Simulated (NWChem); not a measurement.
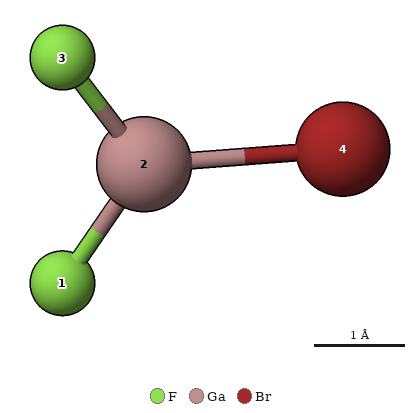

The structure as given in the input (ball-and-stick view, seen at a tilt; atoms are numbered from 1 in the order of the input). Sticks mark near contacts. Bond lengths as drawn: Br–Ga 2.24 Å and F–Ga 1.73 Å.

**Energy and gradient calculation of GaBrF2 (part 1 of 2)**

The run: energy and gradient calculation of GaBrF2. Method and program: HF/STO-3G, RHF (NWChem 7.3.0).

The geometry comes from this level: PBE0-D4/def2-TZVP.

## Input
```
start m1
title "BrF2Ga"
memory stack 880 mb heap 220 mb global 1100 mb

geometry units bohr noautosym nocenter noautoz
F     -1.49496234    -0.85642388     2.88712357
Ga     0.10752542    -0.12528884     0.13114699
F      3.20157400    -1.17125225    -0.04384165
Br    -1.70925728     2.03901449    -3.01260139
end

basis spherical bse
* library STO-3G
end

scf
thresh 1e-08
maxiter 80
end

task scf gradient
```

Run as:
```bash
nwchem m1.nw > m1.out
```

## What the program printed
```
Northwest Computational Chemistry Package (NWChem) 7.3.0
             --------------------------------------------------------

           Job information
           ---------------

    nwchem branch   = 7.3.0
    use scalapack   = T
    input           = m1.nw
    prefix          = m1.
    data base       = ./m1.db
    status          = startup
    nproc           =        1

           Memory information
           ------------------

    heap     =     28835840 doubles =      220.0 Mbytes
    stack    =    115343357 doubles =      880.0 Mbytes
    global   =    144179200 doubles =     1100.0 Mbytes (distinct from heap & stack)
    total    =    288358397 doubles =     2200.0 Mbytes
    verify   = yes
    hardfail = no

           Directory information
           ---------------------

  0 permanent = .
  0 scratch   = .

                                NWChem Input Module
                                -------------------

                                      BrF2Ga
                                      ------

                             Geometry "geometry" -> ""
                             -------------------------

 Output coordinates in a.u. (scale by  1.000000000 to convert to a.u.)

  No.       Tag          Charge          X              Y              Z
 ---- ---------------- ---------- -------------- -------------- --------------
    1 F                    9.0000    -1.49496234    -0.85642388     2.88712357
    2 Ga                  31.0000     0.10752542    -0.12528884     0.13114699
    3 F                    9.0000     3.20157400    -1.17125225    -0.04384165
    4 Br                  35.0000    -1.70925728     2.03901449    -3.01260139

      Atomic Mass
      -----------

      F                 18.998400
      Ga                68.925700
      Br                79.916500

 Effective nuclear repulsion energy (a.u.)     537.7013454270

            Nuclear Dipole moment (a.u.)
            ----------------------------
        X                 Y               Z
 ---------------- ---------------- ----------------
   -41.1312118400    49.2324679400   -75.7859546800

            XYZ format geometry
            -------------------
     4
 geometry
 F                    -0.79110006    -0.45320003     1.52780011
 Ga                    0.05690001    -0.06630000     0.06940000
 F                     1.69420012    -0.61980004    -0.02320000
 Br                   -0.90450007     1.07900008    -1.59420012

 ==============================================================================
                                internuclear distances
 ------------------------------------------------------------------------------
       center one      |      center two      | atomic units |       a.u.
 ------------------------------------------------------------------------------
    2 Ga               |   1 F                |     3.27077  |     3.27077
    3 F                |   2 Ga               |     3.27075  |     3.27075
    4 Br               |   2 Ga               |     4.22706  |     4.22706
 ------------------------------------------------------------------------------
                         number of included internuclear distances:          3
 ==============================================================================

 ==============================================================================
                                 internuclear angles
 ------------------------------------------------------------------------------
        center 1       |       center 2       |       center 3       |  degrees
 ------------------------------------------------------------------------------
    1 F                |   2 Ga               |   3 F                |   115.92
    1 F                |   2 Ga               |   4 Br               |   122.04
    3 F                |   2 Ga               |   4 Br               |   122.04
 ------------------------------------------------------------------------------
                            number of included internuclear angles:          3
 ==============================================================================

 Summary of "ao basis" -> "" (spherical)
 ------------------------------------------------------------------------------
       Tag                 Description            Shells   Functions and Types
 ---------------- ------------------------------  ------  ---------------------
 *                           STO-3G                   on all atoms

                      Basis "ao basis" -> "ao basis" (spherical)
                      -----
  [basis functions not shown]

 Summary of "ao basis" -> "ao basis" (spherical)
 ------------------------------------------------------------------------------
       Tag                 Description            Shells   Functions and Types
 ---------------- ------------------------------  ------  ---------------------
 F                           STO-3G                  3        5   2s1p
 Ga                          STO-3G                  8       18   4s3p1d
 Br                          STO-3G                  8       18   4s3p1d

                                 NWChem SCF Module
                                 -----------------

                                      BrF2Ga

  ao basis        = "ao basis"
  functions       =    46
  atoms           =     4
  closed shells   =    42
  open shells     =     0
  charge          =   0.00
  wavefunction    = RHF
  input vectors   = atomic
  output vectors  = ./m1.movecs
  use symmetry    = F
  symmetry adapt  = F

 Summary of "ao basis" -> "ao basis" (spherical)
 ------------------------------------------------------------------------------
       Tag                 Description            Shells   Functions and Types
 ---------------- ------------------------------  ------  ---------------------
 F                           STO-3G                  3        5   2s1p
 Ga                          STO-3G                  8       18   4s3p1d
 Br                          STO-3G                  8       18   4s3p1d

 Forming initial guess at       0.0s

      Superposition of Atomic Density Guess
      -------------------------------------

 Sum of atomic energies:       -4641.38360816

      Non-variational initial energy
      ------------------------------

 Total energy =   -4641.271701
 1-e energy   =   -7592.026219
 2-e energy   =    2413.053173
 HOMO         =      -0.023268
 LUMO         =       0.139609

 Starting SCF solution at       0.2s

 ----------------------------------------------
         Quadratically convergent ROHF

 Convergence threshold     :          1.000E-08
 Maximum no. of iterations :           80
 Final Fock-matrix accuracy:          1.000E-10
 ----------------------------------------------

              iter       energy          gnorm     gmax       time
             ----- ------------------- --------- --------- --------
                 1    -4641.5716135905  9.56D-01  4.94D-01      0.3
                 2    -4641.6944293061  1.53D-01  8.34D-02      0.6
                 3    -4641.6999027369  1.41D-02  9.10D-03      1.0
                 4    -4641.6999685640  2.39D-04  1.36D-04      1.6
                 5    -4641.6999685895  1.38D-07  7.96D-08      2.7
                 6    -4641.6999685895  1.95D-10  8.62D-11      3.5

       Final RHF  results
       ------------------

         Total SCF energy =  -4641.699968589455
      One-electron energy =  -7583.272809583281
      Two-electron energy =   2403.871495566873
 Nuclear repulsion energy =    537.701345426953

        Time for solution =      3.3s

             Final eigenvalues
             -----------------

              1
    1 -484.4556
    2 -374.6496
    3  -63.1835
    4  -57.7329
    5  -57.7313
    6  -57.7312
    7  -46.7195
    8  -41.9441
    9  -41.9349
   10  -41.9340
   11  -25.8458
   12  -25.8458
   13   -9.1328
   14   -6.8830
   15   -6.8730
   16   -6.8720
   17   -5.8292
   18   -3.9785
   19   -3.9742
   20   -3.9709
   21   -2.2386
   22   -2.2354
   23   -2.2345
   24   -2.2254
   25   -2.2254
   26   -1.4270
   27   -1.4182
   28   -0.8756
   29   -0.5297
   30   -0.4830
   31   -0.4707
   32   -0.4681
   33   -0.4402
   34   -0.4295
   35   -0.4072
   36   -0.3934
   37   -0.3747
   38   -0.3646
   39   -0.3395
   40   -0.3299
   41   -0.3280
   42   -0.3046
   43    0.1912
   44    0.2563
   45    0.4826
   46    0.4886

                       ROHF Final Molecular Orbital Analysis
                       -------------------------------------

 Vector   26  Occ=2.000000D+00  E=-1.427009D+00
              MO Center=  4.4D-01, -5.2D-01,  7.2D-01, r^2= 2.3D+00
   Bfn.  Coefficient  Atom+Function         Bfn.  Coefficient  Atom+Function
  ----- ------------  ---------------      ----- ------------  ---------------
     2      0.683176  1 F  s                 25      0.683372  3 F  s
     1     -0.179616  1 F  s                 24     -0.179667  3 F  s

 Vector   27  Occ=2.000000D+00  E=-1.418169D+00
              MO Center=  4.3D-01, -5.1D-01,  7.2D-01, r^2= 2.4D+00
   Bfn.  Coefficient  Atom+Function         Bfn.  Coefficient  Atom+Function
  ----- ------------  ---------------      ----- ------------  ---------------
     2      0.697296  1 F  s                 25     -0.697103  3 F  s
     1     -0.182247  1 F  s                 24      0.182196  3 F  s

 Vector   28  Occ=2.000000D+00  E=-8.756366D-01
              MO Center= -7.8D-01,  9.3D-01, -1.4D+00, r^2= 1.3D+00
   Bfn.  Coefficient  Atom+Function         Bfn.  Coefficient  Atom+Function
  ----- ------------  ---------------      ----- ------------  ---------------
    38      0.930515  4 Br s                 34     -0.257671  4 Br s
```

The NWChem run behind this (4 atoms in its input) took 5.4 s of wall time on one thread of Intel Xeon 6975P-C (Granite Rapids). The host was shared with other jobs.
